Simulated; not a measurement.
# CsTlAs: one candidate structure, part 3 of 3

Where does CsTlAs go from the start given, LaSF type (P4/nmm, No. 129)?

DFT PBE, scalar-relativistic, plane waves, PAW.

## 4. The relaxation

Contents of input.yaml:

```yaml
crystal:
  lattice:
    - [5.0762541453, 0.0, 0.0]
    - [0.0, 5.0762541453, 0.0]
    - [0.0, 0.0, 8.8546250826]
  atoms:
    - { symbol: Cs, position: [0.5, 0.0, 0.3087760919] }
    - { symbol: Cs, position: [0.0, 0.5, 0.6912239081] }
    - { symbol: Tl, position: [0.5, 0.0, 0.8081651136] }
    - { symbol: Tl, position: [0.0, 0.5, 0.1918348864] }
    - { symbol: As, position: [0.0, 0.0, 0.0] }
    - { symbol: As, position: [0.5, 0.5, 0.0] }
basis:
  ecutwfc: 420
kpoints:
  mp_grid: { grid: [8, 8, 4] }
hamiltonian:
  xc: pbe
scf:
  occupations: { method: gaussian, width: 0.1 }
output:
  forces: true
  stress: true
  eigenvalues: true
relax:
  adjacent_minimum: "off"
  f_tol: 0.01
  max_steps: 80
  cell: { stress_tol: 0.05 }
```

Command:

```
$ dft run input.yaml --threads 1 --pin off --max-ram 2560MiB --backend cpu --events-out ev --progress --plain --runs-dir out
```

Log:

```text
Warning: RAYON_NUM_THREADS=1 ignored (pool sized by the plan → 1); use --threads N
Engine: dft, aarch64-unknown-linux-gnu
Pseudopotentials: kind: paw
Pseudopotential: Cs, paw, valence charge 9, recommended cutoff 420 eV (normal), Cs.paw
Pseudopotential: Tl, paw, valence charge 13, recommended cutoff 420 eV (normal), Tl.paw
Pseudopotential: As, paw, valence charge 15, recommended cutoff 420 eV (normal), As.paw
Functional definition: PBE
  parameter kappa = 0.804
  parameter beta = 0.06672455060314922
  exchange = pbe_x(kappa = kappa, mu = beta*pi^2/3)
  correlation = pbe_c(beta = beta)
Crystal: 6 atoms, lattice volume = 228.169 Å³
Basis set: ecut = 420 eV, 4417 PW (Γ), exchange–correlation on 72×72×120 points (8 copies of the dense FFT grid, shifted against one another)
Bands: 45, of which v1, the nominal top of the filled ones, is band 37 counted from 1 (36 counted from 0)
Symmetry: 16 space group operations
Space group: P4/nmm (ITA 129), of the structure as read, at distance tolerance 6.1e-5 Å
k-points: 45 of 256
Non-local potential: Cs, projectors of the file, l = 0: 3, l = 1: 2, l = 2: 2, l = 3: 2
Non-local potential: Tl, projectors of the file, l = 0: 2, l = 1: 2, l = 2: 2, l = 3: 1
Non-local potential: As, projectors of the file, l = 0: 2, l = 1: 2, l = 2: 3, l = 3: 1
PAW form: soft (Blöchl's): semilocal exchange-correlation on the pseudo side does not see the compensation charge
PAW one-centre angular grid: Cs, 194 points (default); XC on 64 Gauss nodes
PAW one-centre angular grid: Tl, 590 points (default); XC on 64 Gauss nodes
PAW one-centre angular grid: As, 590 points (default); XC on 64 Gauss nodes
Initial density: superposition of atomic densities (neutral atoms: chi_scale 0, normalization atom), corrected by the library's trained network
Initial wavefunctions: pseudopotential atomic-orbital guess
Functional: x = pbe(κ = 0.804, μ = 0.2195149727645171), c = pbe(β = 0.06672455060314922)
SCF iter   1: F=—  HF=-43943.184791 eV  |F-HF|=—  |Δ(HF+E_count)|=         —  Δρ=1.20e-3  dr2=6.74e-3  ethr=1.77e-3  ⟨swp⟩=9.2  Hψ=9253  notcnv=0  defer=2
preconditioner: auto → LDOS  [metal: Δε(μ)=0.059 eV  Ē_g=10.592 eV  σ=0.100 eV  W_gap=0.32  n_scr=46 (ndim 8)  ℏωp=17.4 eV  f_vac=0.115  D(μ)=1.69/eV (n_scr^D=2)  β→1.0]
SCF iter   2: F=—  HF=-43943.185481 eV  |F-HF|=—  |Δ(HF+E_count)|=   6.91e-4  Δρ=9.28e-4  dr2=4.96e-3  ethr=9.10e-6  ⟨swp⟩=2.0  Hψ=3590  notcnv=0  defer=2
SCF iter   3: F=—  HF=-43943.184347 eV  |F-HF|=—  |Δ(HF+E_count)|=   1.13e-3  Δρ=2.07e-4  dr2=2.29e-4  ethr=6.70e-6  ⟨swp⟩=2.0  Hψ=3087  notcnv=0  defer=2
SCF iter   4: F=—  HF=-43943.184329 eV  |F-HF|=—  |Δ(HF+E_count)|=   1.80e-5  Δρ=5.31e-5  dr2=1.09e-5  ethr=3.09e-7  ⟨swp⟩=2.0  Hψ=3583  notcnv=0  defer=2
SCF iter   5: F=—  HF=-43943.184378 eV  |F-HF|=—  |Δ(HF+E_count)|=   4.95e-5  Δρ=1.62e-5  dr2=5.44e-7  ethr=1.47e-8  ⟨swp⟩=2.0  Hψ=3628  notcnv=0  defer=2
SCF iter   6: F=-43943.184379 eV  HF=-43943.184379 eV  |F-HF|=3.79e-8  |Δ(HF+E_count)|=   2.51e-7  Δρ=4.31e-6  dr2=3.25e-8  ethr=1.35e-10  ⟨swp⟩=10.0  Hψ=9295  notcnv=0
SCF 1 converged in 6 iterations: F = -43943.184379 eV  dr2 = 3.25e-8
relax step   1: F+E_penalty+E_count = -43943.18437854 eV  Δ(F+E_penalty+E_count) = +0.000e0 eV  max|allowed force component| = 1.726e-2 eV/Å  Δτ_max = 0.0000 Å  P = +0.190 GPa  Ω = 228.169 Å³  (6 SCF iters, dr2 threshold 1.00e-7 eV, accepted)
Crystal: 6 atoms, lattice volume = 229.505 Å³
Basis set: ecut = 420 eV, 4429 PW (Γ), exchange–correlation on 72×72×120 points (8 copies of the dense FFT grid, shifted against one another)
Initial density: handed on by an earlier stage of this run
Initial wavefunctions: those handed on with the density
iter 1 solved again at ethr=2.47e-6 eV; its pass at ethr=3.10e-3 eV (dr2=1.83e-3 eV) is discarded
SCF iter   1: F=—  HF=-43943.185569 eV  |F-HF|=—  |Δ(HF+E_count)|=         —  Δρ=3.22e-4  dr2=1.90e-3  ethr=2.47e-6  ⟨swp⟩=2.2  Hψ=8972  notcnv=0
preconditioner: auto → LDOS  [metal: Δε(μ)=0.057 eV  Ē_g=10.595 eV  σ=0.100 eV  W_gap=0.30  n_scr=46 (ndim 8)  ℏωp=17.3 eV  f_vac=0.114  D(μ)=1.78/eV (n_scr^D=2)  β→1.0]
SCF iter   2: F=—  HF=-43943.185562 eV  |F-HF|=—  |Δ(HF+E_count)|=   6.86e-6  Δρ=3.48e-4  dr2=1.65e-3  ethr=2.47e-6  ⟨swp⟩=2.0  Hψ=3148  notcnv=0
SCF iter   3: F=—  HF=-43943.185236 eV  |F-HF|=—  |Δ(HF+E_count)|=   3.26e-4  Δρ=3.50e-5  dr2=1.48e-5  ethr=2.23e-6  ⟨swp⟩=2.0  Hψ=2780  notcnv=0
SCF iter   4: F=—  HF=-43943.185284 eV  |F-HF|=—  |Δ(HF+E_count)|=   4.75e-5  Δρ=9.43e-6  dr2=2.44e-7  ethr=2.00e-8  ⟨swp⟩=2.0  Hψ=3132  notcnv=0
SCF iter   5: F=-43943.185284 eV  HF=-43943.185284 eV  |F-HF|=6.19e-8  |Δ(HF+E_count)|=   1.98e-7  Δρ=4.49e-6  dr2=5.05e-8  ethr=1.24e-10  ⟨swp⟩=6.6  Hψ=8878  notcnv=0
SCF 2 converged in 5 iterations: F = -43943.185284 eV  dr2 = 5.05e-8
relax step   2: F+E_penalty+E_count = -43943.18528390 eV  Δ(F+E_penalty+E_count) = -9.054e-4 eV  max|allowed force component| = 5.297e-3 eV/Å  Δτ_max = 0.0023 Å  P = +0.072 GPa  Ω = 229.505 Å³  energy of the carried Pulay correction = -1.335e-4 eV  (5 SCF iters, dr2 threshold 9.16e-8 eV, accepted)
Crystal: 6 atoms, lattice volume = 230.949 Å³
Basis set: ecut = 420 eV, 4485 PW (Γ), exchange–correlation on 72×72×120 points (8 copies of the dense FFT grid, shifted against one another)
iter 1 solved again at ethr=4.54e-6 eV; its pass at ethr=3.10e-3 eV (dr2=3.36e-3 eV) is discarded
SCF iter   1: F=—  HF=-43943.186027 eV  |F-HF|=—  |Δ(HF+E_count)|=         —  Δρ=5.17e-4  dr2=3.63e-3  ethr=4.54e-6  ⟨swp⟩=2.2  Hψ=9040  notcnv=0
preconditioner: auto → LDOS  [metal: Δε(μ)=0.055 eV  Ē_g=10.592 eV  σ=0.100 eV  W_gap=0.29  n_scr=46 (ndim 8)  ℏωp=17.3 eV  f_vac=0.118  D(μ)=1.89/eV (n_scr^D=2)  β→1.0]
SCF iter   2: F=—  HF=-43943.185919 eV  |F-HF|=—  |Δ(HF+E_count)|=   1.08e-4  Δρ=4.49e-4  dr2=2.53e-3  ethr=4.54e-6  ⟨swp⟩=2.0  Hψ=3149  notcnv=0
SCF iter   3: F=—  HF=-43943.185385 eV  |F-HF|=—  |Δ(HF+E_count)|=   5.34e-4  Δρ=5.13e-5  dr2=1.12e-5  ethr=3.42e-6  ⟨swp⟩=2.0  Hψ=2903  notcnv=0
SCF iter   4: F=—  HF=-43943.185434 eV  |F-HF|=—  |Δ(HF+E_count)|=   4.86e-5  Δρ=1.17e-5  dr2=3.99e-7  ethr=1.51e-8  ⟨swp⟩=2.0  Hψ=3503  notcnv=0
SCF iter   5: F=—  HF=-43943.185434 eV  |F-HF|=—  |Δ(HF+E_count)|=   6.40e-7  Δρ=4.10e-6  dr2=5.71e-8  ethr=5.39e-10  ⟨swp⟩=2.0  Hψ=3689  notcnv=0
SCF iter   6: F=-43943.185434 eV  HF=-43943.185434 eV  |F-HF|=5.75e-10  |Δ(HF+E_count)|=   3.27e-8  Δρ=9.43e-7  dr2=7.80e-9  ethr=2.31e-11  ⟨swp⟩=6.1  Hψ=8381  notcnv=0
SCF 3 converged in 6 iterations: F = -43943.185434 eV  dr2 = 7.80e-9
relax step   3: F+E_penalty+E_count = -43943.18543440 eV  Δ(F+E_penalty+E_count) = -1.505e-4 eV  max|allowed force component| = 1.213e-2 eV/Å  Δτ_max = 0.0098 Å  P = +0.007 GPa  Ω = 230.949 Å³  energy of the carried Pulay correction = -2.769e-4 eV  (6 SCF iters, dr2 threshold 1.71e-8 eV, accepted)
Crystal: 6 atoms, lattice volume = 231.096 Å³
iter 1 solved again at ethr=4.10e-8 eV; its pass at ethr=3.10e-3 eV (dr2=3.04e-5 eV) is discarded
SCF iter   1: F=—  HF=-43943.185438 eV  |F-HF|=—  |Δ(HF+E_count)|=         —  Δρ=8.09e-5  dr2=2.22e-5  ethr=4.10e-8  ⟨swp⟩=2.7  Hψ=9320  notcnv=0
preconditioner: auto → LDOS  [metal: Δε(μ)=0.055 eV  Ē_g=10.580 eV  σ=0.100 eV  W_gap=0.30  n_scr=46 (ndim 8)  ℏωp=17.3 eV  f_vac=0.118  D(μ)=1.77/eV (n_scr^D=2)  β→1.0]
SCF iter   2: F=—  HF=-43943.185465 eV  |F-HF|=—  |Δ(HF+E_count)|=   2.76e-5  Δρ=3.16e-5  dr2=1.42e-5  ethr=2.99e-8  ⟨swp⟩=2.0  Hψ=3027  notcnv=0
SCF iter   3: F=—  HF=-43943.185467 eV  |F-HF|=—  |Δ(HF+E_count)|=   1.17e-6  Δρ=9.04e-6  dr2=5.97e-7  ethr=1.92e-8  ⟨swp⟩=2.0  Hψ=2634  notcnv=0
SCF iter   4: F=—  HF=-43943.185483 eV  |F-HF|=—  |Δ(HF+E_count)|=   1.62e-5  Δρ=2.77e-6  dr2=2.47e-8  ethr=8.07e-10  ⟨swp⟩=2.0  Hψ=3222  notcnv=0
SCF iter   5: F=-43943.185483 eV  HF=-43943.185483 eV  |F-HF|=4.44e-10  |Δ(HF+E_count)|=   1.43e-9  Δρ=8.28e-7  dr2=1.62e-9  ethr=1.24e-11  ⟨swp⟩=4.5  Hψ=6975  notcnv=0
SCF 4 converged in 5 iterations: F = -43943.185483 eV  dr2 = 1.62e-9
relax step   4: F+E_penalty+E_count = -43943.18548289 eV  Δ(F+E_penalty+E_count) = -4.848e-5 eV  max|allowed force component| = 6.290e-3 eV/Å  Δτ_max = 0.0028 Å  P = -0.016 GPa  Ω = 231.096 Å³  energy of the carried Pulay correction = -2.914e-4 eV  (5 SCF iters, dr2 threshold 9.20e-9 eV, accepted)
Initial wavefunctions: pseudopotential atomic-orbital guess (no wavefunctions were taken with the density)
iter 1 solved again at ethr=8.82e-8 eV; its pass at ethr=3.10e-3 eV (dr2=6.53e-5 eV) is discarded
SCF iter   1: F=—  HF=-43943.185720 eV  |F-HF|=—  |Δ(HF+E_count)|=         —  Δρ=1.42e-5  dr2=6.55e-8  ethr=8.82e-8  ⟨swp⟩=3.1  Hψ=14609  notcnv=0
preconditioner: auto → LDOS  [metal: Δε(μ)=0.056 eV  Ē_g=10.580 eV  σ=0.100 eV  W_gap=0.30  n_scr=46 (ndim 8)  ℏωp=17.3 eV  f_vac=0.118  D(μ)=1.77/eV (n_scr^D=2)  β→1.0]
SCF iter   2: F=—  HF=-43943.185775 eV  |F-HF|=—  |Δ(HF+E_count)|=   5.45e-5  Δρ=3.61e-6  dr2=2.29e-8  ethr=8.84e-11  ⟨swp⟩=2.4  Hψ=3721  notcnv=0
SCF iter   3: F=—  HF=-43943.185775 eV  |F-HF|=—  |Δ(HF+E_count)|=   3.73e-8  Δρ=9.36e-7  dr2=3.10e-9  ethr=3.10e-11  ⟨swp⟩=2.0  Hψ=3689  notcnv=0
SCF iter   4: F=—  HF=-43943.185775 eV  |F-HF|=—  |Δ(HF+E_count)|=   1.55e-8  Δρ=2.24e-7  dr2=1.20e-10  ethr=4.19e-12  ⟨swp⟩=2.0  Hψ=3689  notcnv=0
SCF iter   5: F=-43943.185775 eV  HF=-43943.185775 eV  |F-HF|=1.46e-11  |Δ(HF+E_count)|=  7.42e-10  Δρ=6.48e-8  dr2=2.08e-11  ethr=1.00e-12  ⟨swp⟩=6.8  Hψ=8242  notcnv=0
SCF 5 converged in 5 iterations: F = -43943.185775 eV  dr2 = 2.08e-11
relax step   5: F+E_penalty+E_count = -43943.18577485 eV  Δ(F+E_penalty+E_count) = -2.920e-4 eV  max|allowed force component| = 6.312e-3 eV/Å  Δτ_max = 0.0000 Å  P = -0.016 GPa  Ω = 231.096 Å³  stress off target by 2.01e-2 GPa  SCF on the basis re-selected at this cell (its energy is not comparable with the rows above)  (5 SCF iters)
basis re-selected at this cell: Δ(F+E_penalty+E_count) = -2.920e-4 eV, ΔP = -0.000 GPa vs the last step (what re-selecting the basis moved, of the pressure what is left beyond the Pulay correction that the steps carried, after the strain that the cell walked since its last selection, with what the two solves' SCF thresholds leave and, on support functions, any second-order correction that the steps lacked; it is no measure of the basis error at this ecutwfc). This SCF's stress stands 2.01e-2 GPa from its target on what of the cell is left free (relax.cell.stress_tol is 5.00e-2 GPa) and its largest allowed force component is 6.31e-3 eV/Å (relax.f_tol is 1.00e-2 eV/Å): within both
SCF converged after 5 iterations
Free energy (F): -43943.185775 eV
Harris-Foulkes:  -43943.185775 eV  (|F-HF|=1.46e-11)
Internal energy: -43943.176948 eV  (E = F + TS)
E sigma→0 (E₀):  -43943.181361 eV
Entropy (-TS):   -0.008827 eV (-1.471 meV/atom)
Fermi energy:    6.825767 eV
--- Per-component energies (eV) ---
  E_band       = -700.924165
  E_kinetic    = 1157.001017
  E_local      = -9223.433016  (includes V_loc(G=0)·N_el)
  E_nonlocal   = -647.890056
  E_hartree    = 4415.053661
  E_xc         = -967.708016
  E_vxc        = -694.681828  (∫ρ·V_xc dr)
  E_paw        = -34131.526855  (= ΣΔE_a)
  E_vpaw       = -122.028037  (= ΣTr[D̂ρ^β])
  E_aug_tail   = 0.000078  (compensation charges beyond the density's cutoff)
  E_ewald      = -4544.673761
  E_smearing   = -0.008827  (= −TS)
  E_closure    = 0.000000  (closes the sum)
  Σ components = -43943.185775   (vs F -43943.185775, Δ=0.00e0)
--- Forces (eV/Å), atoms counted from 1 ---
  atom   1  Cs     0.00000000    -0.00000000    -0.00004640
  atom   2  Cs    -0.00000000     0.00000000     0.00004640
  atom   3  Tl    -0.00000000     0.00000000     0.00631159
  atom   4  Tl     0.00000000    -0.00000000    -0.00631159
  atom   5  As     0.00000000    -0.00000000    -0.00000000
  atom   6  As    -0.00000000     0.00000000     0.00000000
  max |Σ_I F_I| component: 2.71e-20 eV/Å
--- Stress (GPa, compression-positive) ---
       -0.020144      -0.000000      -0.000000
       -0.000000      -0.020144       0.000000
       -0.000000       0.000000      -0.006888
  P = ⅓ Tr σ = -0.0157 GPa (-0.157 kbar)
--- Band table (eV; the first three rows and the last of 45) ---
  k-point 0: bands = ["-28.4226", "-28.4205", "-28.4203", "-28.4139", "-28.3412", "-28.3412", "-28.3401", "-28.3401", "-28.3119", "-28.3095", "-15.6609", "-15.6432", "-4.5669", "-4.4779", "-4.3801", "-4.3570", "-4.3570", "-4.3449", "-4.3345", "-4.3207", "-4.3207", "-4.3060", "-4.2518", "-2.5533", "-2.5533", "-2.4967", "-2.4644", "-2.4644", "-2.3326", "-1.9198", "0.5849", "2.3041", "4.2612", "4.2612", "6.3476", "6.6643", "7.2553", "7.2553", "7.6055", "8.0600", "9.0379", "9.3364", "9.3364", "10.2885", "10.4793"]
  k-point 1: bands = ["-28.4226", "-28.4205", "-28.4203", "-28.4139", "-28.3412", "-28.3412", "-28.3401", "-28.3401", "-28.3119", "-28.3095", "-15.6603", "-15.6438", "-4.5668", "-4.4743", "-4.3802", "-4.3561", "-4.3561", "-4.3449", "-4.3346", "-4.3220", "-4.3220", "-4.3130", "-4.2566", "-2.5620", "-2.5443", "-2.5443", "-2.4730", "-2.4730", "-2.2306", "-1.9198", "0.5281", "2.3371", "4.2578", "4.2578", "6.3268", "6.7095", "7.2185", "7.2503", "7.2503", "8.3370", "9.2743", "9.3681", "9.3681", "10.6721", "10.6721"]
  k-point 2: bands = ["-28.4226", "-28.4205", "-28.4203", "-28.4139", "-28.3412", "-28.3412", "-28.3401", "-28.3401", "-28.3119", "-28.3095", "-15.6597", "-15.6444", "-4.5667", "-4.4700", "-4.3802", "-4.3550", "-4.3550", "-4.3448", "-4.3346", "-4.3233", "-4.3233", "-4.3217", "-4.2603", "-2.5992", "-2.5323", "-2.5323", "-2.4848", "-2.4848", "-2.1554", "-1.9198", "0.4710", "2.3706", "4.2545", "4.2545", "6.3068", "6.6398", "7.1568", "7.2448", "7.2448", "8.3753", "9.4117", "9.4117", "9.8385", "9.9738", "11.0000"]
  k-point 44: bands = ["-28.4214", "-28.4214", "-28.4173", "-28.4173", "-28.3413", "-28.3413", "-28.3400", "-28.3400", "-28.3107", "-28.3107", "-15.6383", "-15.6383", "-4.5908", "-4.5908", "-4.3645", "-4.3645", "-4.3349", "-4.3349", "-4.3287", "-4.3287", "-4.2744", "-4.2744", "-3.1868", "-3.1868", "-2.7242", "-2.7242", "-2.5048", "-2.5048", "-2.0790", "-2.0790", "0.4332", "0.4332", "4.7569", "4.7569", "4.9533", "4.9533", "8.4848", "8.4848", "9.0153", "9.0153", "9.2886", "9.2886", "9.9447", "9.9447", "12.1563"]
--- Relaxed structure (4 steps of the walk, 4 accepted, 1 SCFs on fresh bases) ---
  F+E_penalty+E_count = -43943.18577485 eV   max|allowed force component| = 6.312e-3 eV/Å   (the final SCF, on the basis selected at the relaxed cell)
  cell:  # Å, volume = 231.0962 Å³
    - [5.092527547847094, -7.999598984524489e-35, 0.0]
    - [-7.999598984524489e-35, 5.0925275478470935, 0.0]
    - [0.0, 0.0, 8.910990790767247]
  atoms:
    - { symbol: Cs, position: [0.49999999999999994, -2.4700509568421906e-38, 0.3075186054282836] }
    - { symbol: Cs, position: [-3.556873377852376e-36, 0.5, 0.6924813945717163] }
    - { symbol: Tl, position: [0.49999999999999994, 1.235025478420935e-37, 0.8091428287214262] }
    - { symbol: Tl, position: [5.6317161815995946e-36, 0.5, 0.19085717127857377] }
    - { symbol: As, position: [-1.9266397463367032e-36, -2.4700509568419275e-38, 4.0814909811598214e-20] }
    - { symbol: As, position: [0.49999999999999994, 0.5, 4.0814909811598304e-20] }
```

Wall time 2 min (1 thread of Arm Neoverse V2, shared host); peak memory 0.67 GiB.

Relaxation path:

```
step  energy from step 1 (eV/cell)  largest force component (eV/Å)  pressure (GPa)  volume (Å³)
   1                        0.0000                          0.0173            0.19       228.17
   2                       -0.0009                          0.0053            0.07       229.51
   3                       -0.0011                          0.0121            0.01       230.95
   4                       -0.0011                          0.0063           -0.02       231.10
   5                       -0.0014                          0.0063           -0.02       231.10
```

Step 1 is the start. Step 5 repeats the geometry before it on a plane-wave basis chosen anew for that cell, so its energy need not be comparable with the rows above.

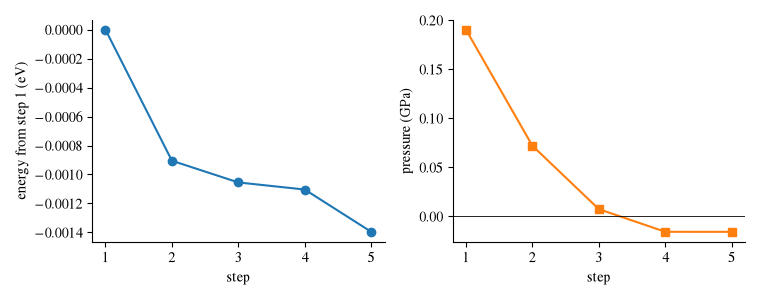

Energy and pressure along the relaxation.

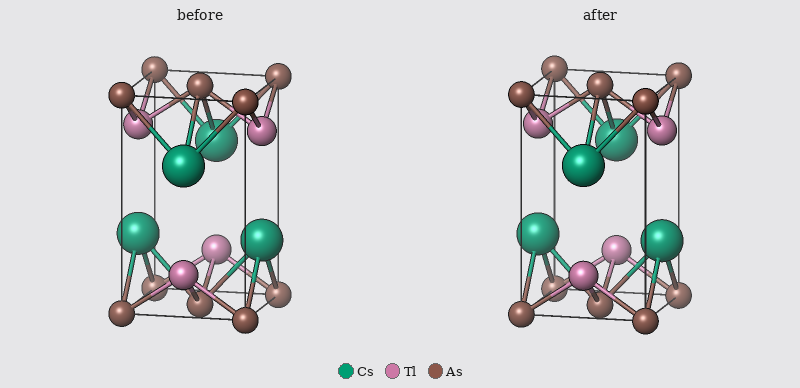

The structure before (left) and after (right) the relaxation, drawn at the same scale. The change is too small to see at this scale.

|  | before | after | change |
| --- | --- | --- | --- |
| a (Å) | 5.076 | 5.093 | +0.3 % |
| b (Å) | 5.076 | 5.093 | +0.3 % |
| c (Å) | 8.855 | 8.911 | +0.6 % |
| volume (Å³/atom) | 38.03 | 38.52 | +1.3 % |
| shortest distance (Å) | 3.054 | 3.062 | +0.3 % |
| space group (0.01 Å) | P4/nmm | P4/nmm | same |

Forces and stress were held to the start's 16 operations: a distortion of lower symmetry was not tested.

## 5. Changed: ecutwfc 250 eV

Contents of input.yaml:

```yaml
crystal:
  lattice:
    - [5.0925275478, 0.0, 0.0]
    - [0.0, 5.0925275478, 0.0]
    - [0.0, 0.0, 8.9109907908]
  atoms:
    - { symbol: Cs, position: [0.5, 0.0, 0.3075186054] }
    - { symbol: Cs, position: [0.0, 0.5, 0.6924813946] }
    - { symbol: Tl, position: [0.5, 0.0, 0.8091428287] }
    - { symbol: Tl, position: [0.0, 0.5, 0.1908571713] }
    - { symbol: As, position: [0.0, 0.0, 0.0] }
    - { symbol: As, position: [0.5, 0.5, 0.0] }
basis:
  ecutwfc: "250 eV"
kpoints:
  mp_grid: { grid: [8, 8, 4] }
hamiltonian:
  xc: pbe
scf:
  occupations: { method: gaussian, width: 0.1 }
output:
  forces: true
  eigenvalues: true
  stress: true
```

Command:

```
$ dft run input.yaml --threads 1 --pin off --max-ram 2560MiB --backend cpu --events-out ev --progress --plain --runs-dir out
```

Log (excerpt; [...] marks lines left out):

```text
Warning: basis.ecutwfc = 250 eV is below the records' recommended 420 eV, and the density's cutoff is lower with it unless basis.ecutrho_ratio is high enough to keep the records' density cutoff: compare with a run at a higher cutoff
Warning: RAYON_NUM_THREADS=1 ignored (pool sized by the plan → 1); use --threads N
[...]
[... 3 set-up lines as earlier in the session ...]
[...]
--- Forces (eV/Å), atoms counted from 1 ---
  atom   1  Cs     0.00000000     0.00000000     0.00557600
  atom   2  Cs    -0.00000000     0.00000000    -0.00557600
  atom   3  Tl    -0.00000000     0.00000000    -0.03169746
  atom   4  Tl     0.00000000     0.00000000     0.03169746
  atom   5  As     0.00000000     0.00000000    -0.00000000
  atom   6  As    -0.00000000     0.00000000     0.00000000
[...]
--- Stress (GPa, compression-positive) ---
        0.152506      -0.000000      -0.000000
       -0.000000       0.152506       0.000000
       -0.000000       0.000000       0.086111
  P = ⅓ Tr σ = 0.1304 GPa (1.304 kbar)
--- Band table (eV; the first three rows and the last of 45) ---
[...]
```

Wall time 13 s (1 thread of Arm Neoverse V2, shared host); peak memory 0.47 GiB.

```tsv
run	ending	energy change	pressure (GPa)	gap (eV)	force (eV/Å)	cycles	time
step 4	converged	0	0.0	0.00	0.01	-	2 min
variant	converged	+465.5 meV/atom	0.1	0.00	0.03	7	13 s
```

Changing the cutoff moves the energy by +465.5 meV/atom, and the largest force goes from 0.01 to 0.03 eV/Å. The lower cutoff gives the higher energy: the smaller basis describes the state less well. The log warns that the cutoff is under what these potentials recommend, so the shift is basis error. These settings are too coarse to quote as the system's properties.

## 6. Results

This closing draws on all 3 parts. Changes of volume or cell count from the first structure of part 1.

Formation energies count from the elements, computed with the same settings in runs not shown here.

```
                          quantity                                                                      value
                              cell  a = 5.093 Å, b = 5.093 Å, c = 8.911 Å, α = 90.00°, β = 90.00°, γ = 90.00°
                       space group                                                           P4/nmm (No. 129)
                            volume                                                              38.52 Å³/atom
                   gap on the mesh                                                               none (metal)
formation energy from the elements                                                             -0.180 eV/atom
```

**Reading.** The space group stayed P4/nmm, and from the first guess the volume went from 28.73 to 38.52 Å³/atom. With -0.18 eV/atom it lies under the elements, which doesn't yet make it stable against other compounds of them. Spin-orbit coupling is left out for Tl.
